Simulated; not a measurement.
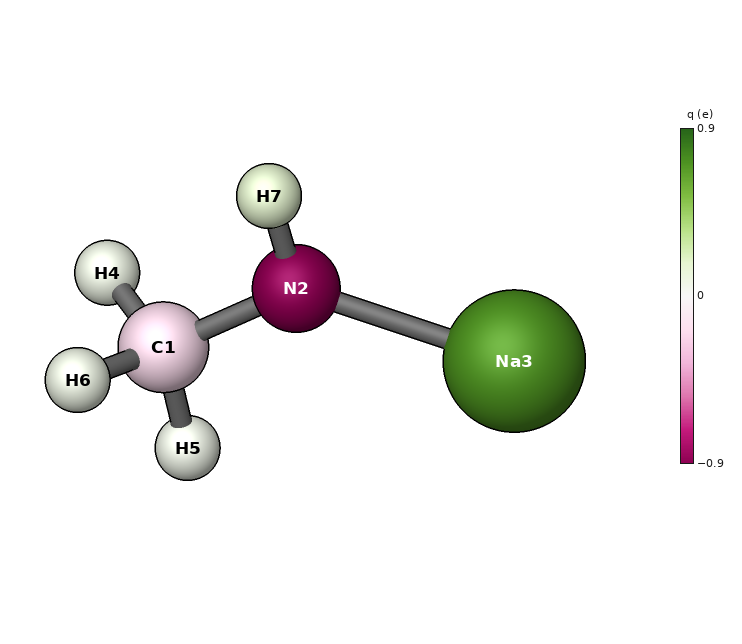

Atoms are coloured by their Mulliken charges. Computed geometry: PBE0-D4/def2-TZVP optimisation. No frequency run is at hand to confirm it as a minimum. Level of theory: RKS PBE0-D4/def2-TZVP.

Q: Which atom carries the highest charge (most positive or least negative)?

A: Na3 (0.71 e).

Q: And the lowest?

A: N2 (−0.90 e).

Give the Mulliken charges atom by atom.

```
atom  value (e)
  C1      −0.19
  N2      −0.90
 Na3       0.71
  H4       0.08
  H5       0.06
  H6       0.08
  H7       0.17
```

Mulliken values depend strongly on the basis set and can even reverse the polarity of a bond.

Cost: the PBE0-D4/def2-TZVP relaxation behind this (7 atoms in its input) needed 26 s (wall time) on 2 threads of Arm Neoverse V2. The host was shared with other jobs. The program was a development build.
